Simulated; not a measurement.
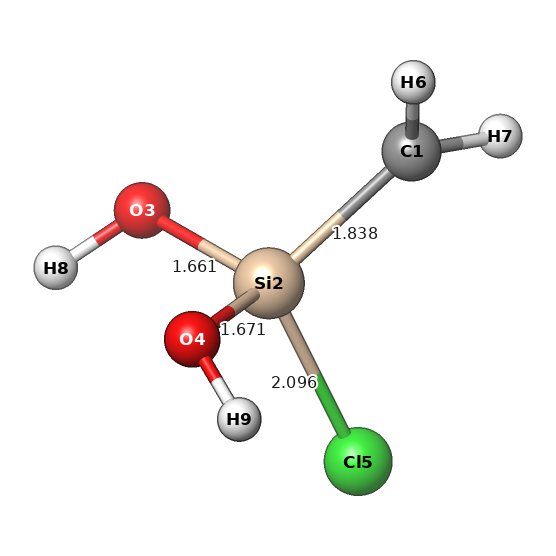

Bond lengths are marked in Å; every bond is drawn as one stick. The species is neutral and a spin doublet. The geometry was computed by an optimisation with PBE-D4/def2-SVP. No frequency run is at hand to confirm it as a minimum.

### Assign a bond order to each marked bond.

C1–Si2 single; Si2–O3 single; Si2–O4 single; Si2–Cl5 single. This is one Lewis structure.

### Give the structure as SMILES.

[CH2][Si](O)(O)Cl

Timing: the calculation behind this (9 atoms in its input) needed 17 s (wall time) on 2 threads of AMD EPYC 7R13. The host was shared, and the program was a development build.
